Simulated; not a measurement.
# Os(0001) with 2 layers of random Os-Re, 2x2: scattering by chemical disorder

Wanted: resistance against the alloy's length, first Os(0001) with 2 layers of random Os-Re, 2x2.

Method: plane-wave DFT, PBE, PAW files; ballistic transport by layer matching (Landauer), zero bias; PAW set soft_1.

## (1) Set-up

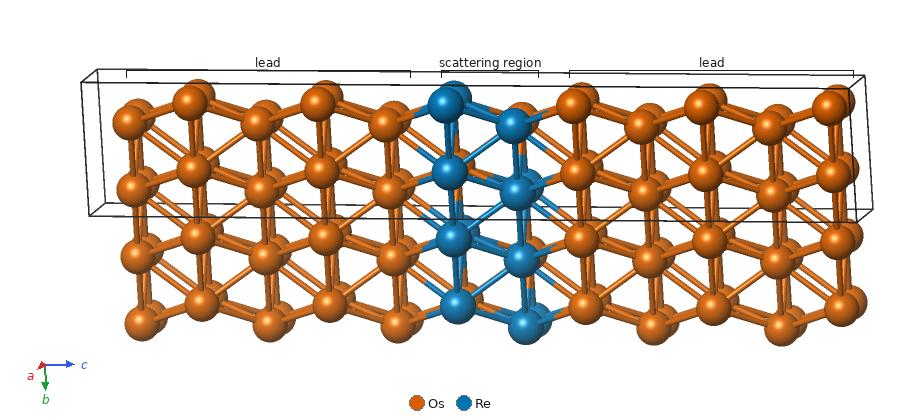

Start, viewed from the side, with the c axis across the page; osmium orange, rhenium blue. 1×2×1 cells are drawn.

The cell holds 48 atoms: 42 Os and 6 Re. Cell: a = 5.468 Å, b = 5.468 Å, c = 25.918 Å, α = 90.0°, β = 90.0°, γ = 120.0°. It derives from Os. Regions: lead, 40 atoms (40 Os); scattering region, 8 atoms (6 Re and 2 Os). The structure is stacked along c, and the current runs across the ab planes.

## (2) With 2 alloy layers

In 2 layers a share of 0.75 of the sites is given to Re at random. The layers about the cell's end stay perfect and serve as the lead. Energies from -0.05 to 0.05 eV in steps of 0.05 eV are too few for the program's thermal sum, so it prints no conductance; for a metal the transmission near the Fermi level serves, at a fraction of the cost.

Contents of input.yaml:

```yaml
crystal:
  lattice:
    - [5.4682, 0.0, 0.0]
    - [-2.7341, 4.735600113, 0.0]
    - [0.0, 0.0, 25.9182]
  atoms:
    - { symbol: Os, position: [0.1666666667, 0.3333333333, 0.0416666667] }
    - { symbol: Os, position: [0.1666666667, 0.8333333333, 0.0416666667] }
    - { symbol: Os, position: [0.6666666667, 0.3333333333, 0.0416666667] }
    - { symbol: Os, position: [0.6666666667, 0.8333333333, 0.0416666667] }
    - { symbol: Os, position: [0.3333333333, 0.1666666667, 0.125] }
    - { symbol: Os, position: [0.3333333333, 0.6666666667, 0.125] }
    - { symbol: Os, position: [0.8333333333, 0.1666666667, 0.125] }
    - { symbol: Os, position: [0.8333333333, 0.6666666667, 0.125] }
    - { symbol: Os, position: [0.1666666667, 0.3333333333, 0.2083333333] }
    - { symbol: Os, position: [0.1666666667, 0.8333333333, 0.2083333333] }
    - { symbol: Os, position: [0.6666666667, 0.3333333333, 0.2083333333] }
    - { symbol: Os, position: [0.6666666667, 0.8333333333, 0.2083333333] }
    - { symbol: Os, position: [0.3333333333, 0.1666666667, 0.2916666667] }
    - { symbol: Os, position: [0.3333333333, 0.6666666667, 0.2916666667] }
    - { symbol: Os, position: [0.8333333333, 0.1666666667, 0.2916666667] }
    - { symbol: Os, position: [0.8333333333, 0.6666666667, 0.2916666667] }
    - { symbol: Os, position: [0.1666666667, 0.3333333333, 0.375] }
    - { symbol: Os, position: [0.1666666667, 0.8333333333, 0.375] }
    - { symbol: Os, position: [0.6666666667, 0.3333333333, 0.375] }
    - { symbol: Os, position: [0.6666666667, 0.8333333333, 0.375] }
    - { symbol: Re, position: [0.3333333333, 0.1666666667, 0.4583333333] }
    - { symbol: Os, position: [0.3333333333, 0.6666666667, 0.4583333333] }
    - { symbol: Re, position: [0.8333333333, 0.1666666667, 0.4583333333] }
    - { symbol: Re, position: [0.8333333333, 0.6666666667, 0.4583333333] }
    - { symbol: Os, position: [0.1666666667, 0.3333333333, 0.5416666667] }
    - { symbol: Re, position: [0.1666666667, 0.8333333333, 0.5416666667] }
    - { symbol: Re, position: [0.6666666667, 0.3333333333, 0.5416666667] }
    - { symbol: Re, position: [0.6666666667, 0.8333333333, 0.5416666667] }
    - { symbol: Os, position: [0.3333333333, 0.1666666667, 0.625] }
    - { symbol: Os, position: [0.3333333333, 0.6666666667, 0.625] }
    - { symbol: Os, position: [0.8333333333, 0.1666666667, 0.625] }
    - { symbol: Os, position: [0.8333333333, 0.6666666667, 0.625] }
    - { symbol: Os, position: [0.1666666667, 0.3333333333, 0.7083333333] }
    - { symbol: Os, position: [0.1666666667, 0.8333333333, 0.7083333333] }
    - { symbol: Os, position: [0.6666666667, 0.3333333333, 0.7083333333] }
    - { symbol: Os, position: [0.6666666667, 0.8333333333, 0.7083333333] }
    - { symbol: Os, position: [0.3333333333, 0.1666666667, 0.7916666667] }
    - { symbol: Os, position: [0.3333333333, 0.6666666667, 0.7916666667] }
    - { symbol: Os, position: [0.8333333333, 0.1666666667, 0.7916666667] }
    - { symbol: Os, position: [0.8333333333, 0.6666666667, 0.7916666667] }
    - { symbol: Os, position: [0.1666666667, 0.3333333333, 0.875] }
    - { symbol: Os, position: [0.1666666667, 0.8333333333, 0.875] }
    - { symbol: Os, position: [0.6666666667, 0.3333333333, 0.875] }
    - { symbol: Os, position: [0.6666666667, 0.8333333333, 0.875] }
    - { symbol: Os, position: [0.3333333333, 0.1666666667, 0.9583333333] }
    - { symbol: Os, position: [0.3333333333, 0.6666666667, 0.9583333333] }
    - { symbol: Os, position: [0.8333333333, 0.1666666667, 0.9583333333] }
    - { symbol: Os, position: [0.8333333333, 0.6666666667, 0.9583333333] }
kpoints:
  mp_grid: { grid: [5, 5, 1] }
hamiltonian:
  xc: pbe
  pseudopotentials: { kind: paw, paw: { folder: soft_1 } }
scf:
  occupations: { method: fermi_dirac, width: 0.1 }
output:
  transmission:
    leads: [[0, 8]]
    kmesh: [10, 10]
    e_range: [-0.05, 0.05]
    de: 0.05
  write_potential: true
  write_density: true
  volumetric_format: npy
```

Run with:

```sh
$ dft run input.yaml --threads 4 --pin off --max-ram 15360MiB --backend cpu --events-out ev --progress --plain --runs-dir out
```

Numbers of over 12 decimals in the logs are rounded to 6 here.

The log of the run:

```text
Engine: dft, x86_64-unknown-linux-gnu
Pseudopotentials: kind: paw
Pseudopotential: Os, paw, valence charge 16, recommended cutoff 420 eV (normal), soft_1/Os.paw
Pseudopotential: Re, paw, valence charge 15, recommended cutoff 420 eV (normal), soft_1/Re.paw
Functional definition: PBE
  parameter kappa = 0.804
  parameter beta = 0.066725
  exchange = pbe_x(kappa = kappa, mu = beta*pi^2/3)
  correlation = pbe_c(beta = beta)
Crystal: 48 atoms, lattice volume = 671.157 Å³
Basis set: ecut = 420 eV, 13017 PW (Γ)
Bands: 458, of which v1, the nominal top of the filled ones, is band 381 counted from 1 (380 counted from 0)
Symmetry: 4 space group operations
Space group: C2/m (ITA 12), of the structure as read, at distance tolerance 8.8e-5 Å
k-points: 9 of 25
Non-local potential: Os, projectors of the file, l = 0: 3, l = 1: 2, l = 2: 2, l = 3: 1
Non-local potential: Re, projectors of the file, l = 0: 3, l = 1: 2, l = 2: 2, l = 3: 1
PAW form: soft (Blöchl's): semilocal exchange-correlation on the pseudo side does not see the compensation charge
PAW one-centre angular grid: Os, 590 points (default); XC on 64 Gauss nodes
PAW one-centre angular grid: Re, 590 points (default); XC on 64 Gauss nodes
Initial density: superposition of atomic densities (chi_scale 0.1, normalization cell, long waves of neutral atoms (reshape's long-wave potential 8.02 eV rms, cloud 2.95 Å wide))
Initial wavefunctions: pseudopotential atomic-orbital guess
Functional: x = pbe(κ = 0.804, μ = 0.219515), c = pbe(β = 0.066725)
SCF iter   1: F=—  HF=-543449.093317 eV  |F-HF|=—  |Δ(HF+E_count)|=         —  Δρ=9.30e-2  dr2=7.36e2  ethr=3.10e-3  ⟨swp⟩=5.2  Hψ=13222  notcnv=0  defer=20
preconditioner: auto → Kerker (q_TF=auto, 2.787 Å⁻¹)  [metal: Δε(μ)=0.031 eV  Ē_g=6.270 eV  σ=0.100 eV  W_gap=0.08  n_scr=268 (ndim 8)  ℏωp=27.9 eV  f_vac=0.000  D(μ)=29.07/eV (n_scr^D=268)]
SCF iter   2: F=—  HF=-543433.971132 eV  |F-HF|=—  |Δ(HF+E_count)|=    1.51e1  Δρ=5.33e-2  dr2=3.37e2  ethr=3.10e-3  ⟨swp⟩=2.9  Hψ=7254  notcnv=0  defer=73
SCF iter   3: F=—  HF=-543425.282513 eV  |F-HF|=—  |Δ(HF+E_count)|=    8.69e0  Δρ=1.01e-2  dr2=2.08e1  ethr=3.10e-3  ⟨swp⟩=2.9  Hψ=7377  notcnv=0  defer=73
SCF iter   4: F=—  HF=-543424.774077 eV  |F-HF|=—  |Δ(HF+E_count)|=   5.08e-1  Δρ=2.73e-3  dr2=4.59e-1  ethr=2.73e-3  ⟨swp⟩=1.9  Hψ=4530  notcnv=0  defer=61
SCF iter   5: F=—  HF=-543424.764462 eV  |F-HF|=—  |Δ(HF+E_count)|=   9.62e-3  Δρ=7.92e-4  dr2=1.45e-1  ethr=6.02e-5  ⟨swp⟩=1.0  Hψ=4301  notcnv=0  defer=65
SCF iter   6: F=—  HF=-543424.762723 eV  |F-HF|=—  |Δ(HF+E_count)|=   1.74e-3  Δρ=2.21e-4  dr2=8.20e-3  ethr=1.91e-5  ⟨swp⟩=1.0  Hψ=4057  notcnv=0  defer=65
SCF iter   7: F=—  HF=-543424.762548 eV  |F-HF|=—  |Δ(HF+E_count)|=   1.75e-4  Δρ=4.72e-5  dr2=7.51e-4  ethr=1.08e-6  ⟨swp⟩=1.0  Hψ=4057  notcnv=0  defer=65
SCF iter   8: F=—  HF=-543424.762567 eV  |F-HF|=—  |Δ(HF+E_count)|=   1.90e-5  Δρ=1.29e-5  dr2=1.47e-5  ethr=9.86e-8  ⟨swp⟩=1.0  Hψ=4057  notcnv=0  defer=65
SCF iter   9: F=—  HF=-543424.763533 eV  |F-HF|=—  |Δ(HF+E_count)|=   9.65e-4  Δρ=3.79e-6  dr2=2.59e-6  ethr=1.93e-9  ⟨swp⟩=2.0  Hψ=4523  notcnv=0  defer=65
SCF iter  10: F=-543424.763533 eV  HF=-543424.763533 eV  |F-HF|=3.61e-8  |Δ(HF+E_count)|=   3.74e-8  Δρ=7.74e-7  dr2=3.81e-8  ethr=1.31e-11  ⟨swp⟩=8.0  Hψ=10575  notcnv=0
SCF 1 converged in 10 iterations: F = -543424.763533 eV  dr2 = 3.81e-8
  greatest PAW one-centre occupation: 1.000 electrons in one spin orbital (limit 2), on the Os atom at site 24 (counted from 0), in its partial waves of l = 0
transmission: 152 of 1488 steps passed
transmission: 299 of 1488 steps passed
[...]
transmission: 1488 of 1488 steps passed
SCF converged after 10 iterations
Free energy (F): -543424.763533 eV
Harris-Foulkes:  -543424.763533 eV  (|F-HF|=3.61e-8)
Internal energy: -543423.637764 eV  (E = F + TS)
E sigma→0 (E₀):  -543424.200649 eV
Entropy (-TS):   -1.125768 eV (-23.454 meV/atom)
Fermi energy:    25.969378 eV
--- Per-component energies (eV) ---
  E_band       = -3031.144823
  E_kinetic    = 23840.700893
  E_local      = -43026.412795  (includes V_loc(G=0)·N_el)
  E_nonlocal   = 8714.300857
  E_hartree    = 15473.659157
  E_xc         = -11981.367993
  E_vxc        = -12108.645292  (∫ρ·V_xc dr)
  E_paw        = -432209.527154  (= ΣΔE_a)
  E_vpaw       = -11398.417235  (= ΣTr[D̂ρ^β])
  E_aug_tail   = 0.018719  (compensation charges beyond the density's cutoff)
  E_ewald      = -104235.009450
  E_smearing   = -1.125768  (= −TS)
  E_closure    = -0.000000  (closes the sum)
  Σ components = -543424.763533   (vs F -543424.763533, Δ=0.00e0)
--- Band table (eV; the first three rows and the last of 9) ---
  k-point 0: bands = [... 377 lower, 26.5498, 26.5590, 26.7813, 26.7837, 26.8025, 26.8156, 26.8463, 26.8612, ... 73 higher]
  k-point 1: bands = [... 377 lower, 26.0480, 26.1513, 26.2689, 26.3066, 26.3256, 26.3494, 26.3658, 26.3776, ... 73 higher]
  k-point 2: bands = [... 377 lower, 25.7228, 25.7421, 25.7602, 25.7909, 25.7964, 25.9045, 25.9270, 25.9848, ... 73 higher]
  k-point 8: bands = [... 377 lower, 25.7738, 25.7745, 25.9133, 25.9503, 26.0208, 26.0325, 26.1390, 26.1398, ... 73 higher]
--- Transmission ---
  basis      : 223 plane waves across, 48 finite elements along
  points     : 31, standing for a mesh of 10 x 10
  energies   : 3 from -0.050000 to 0.050000 eV about the Fermi level, 0.050000 eV apart; the leads are filled to 0.000000 eV, and channels, transmission and decay are at 0.000000 eV
  crystal 0  : Os8, at the sites [0, 8], period 4.3197 Å, over 21.60 Å; its Hamiltonian steps by up to 37.7 meV: too much for a lead, lay more layers or, if its atoms are ordered, name the step of that order
    offset         : up to 0.0000 Å between an atom of the period and one for which it stands
    channels       : 4.550000e0 a spin
    conductance    : none, the energies end too early or step too widely for 300 K: set another output.transmission.e_range or a lower de, or, where they end at an eighth of basis.ecutwfc, a higher one
  junction   : crystal 0 to crystal 0, 0.70 to 22.30 Å
    transmission   : 3.762739e0 a spin
    conductance    : none, the energies end too early or step too widely for 300 K: set another output.transmission.e_range or a lower de, or, where they end at an eighth of basis.ecutwfc, a higher one
```

Run time: 3.3 min. Hardware: 4 threads of AMD EPYC 7R13 (Zen 3), shared host; peak memory 6 GiB.

The column dr2 measures how far the density is from self-consistency, as an energy; F and HF (Harris–Foulkes) agree once it is small.

Numbers from this step:

```
free energy                                    : -543424.7635 eV
energy at zero smearing                        : -543424.2006 eV
Fermi energy                                   : 25.97 eV
cell area                                      : 25.90 Å²
transmission per spin nearest the Fermi level  : 3.763
open channels per spin nearest the Fermi level : 4.55
step of the lead's potential                   : 37.7 meV
```

Per spin. Table of transmission, zone mean by energy, zero at the Fermi level:

| energy (eV) | transmission, zone mean |
| --- | --- |
| -0.0500 | 3.75 |
| 0.0000 | 3.76 |
| 0.0500 | 3.77 |

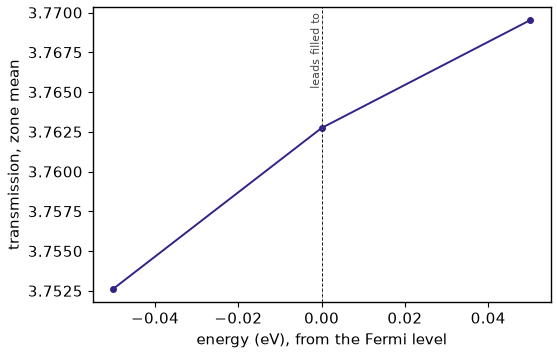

Transmission, zone mean, plotted against energy.

Per spin. Open channels, zone mean, lead against energy, zero at the Fermi level:

| energy (eV) | open channels, zone mean, lead |
| --- | --- |
| -0.0500 | 4.5 |
| 0.0000 | 4.55 |
| 0.0500 | 4.55 |

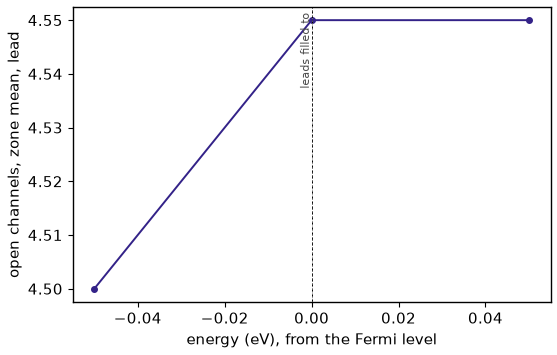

Open channels, zone mean, lead against energy.

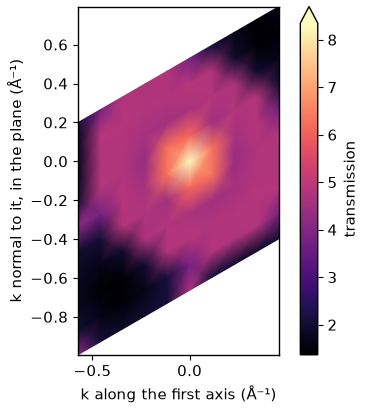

Transmission over k1 and k2. At 0.0000 eV from the Fermi level.

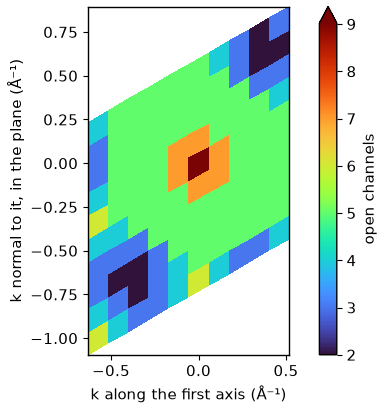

Open channels over k1 and k2. At 0.0000 eV from the Fermi level.

Over the solved energies the transmission per spin lies between 3.75 and 3.77, out of 4.53 channels of the lead on average (up to 4.55). The log calls the step of a lead's potential too much.

(Part 1 of 2 ends here.)

[Logs are printed without paths, hosts, clocks, repeated set-up lines and the standing remarks that a program may print on its own settings, such as how far it seeks lower states.]

[Hosts, paths, dates, database ids (printed as entryN), source tags and the programs' standing remarks are cut or masked in the printed files.]
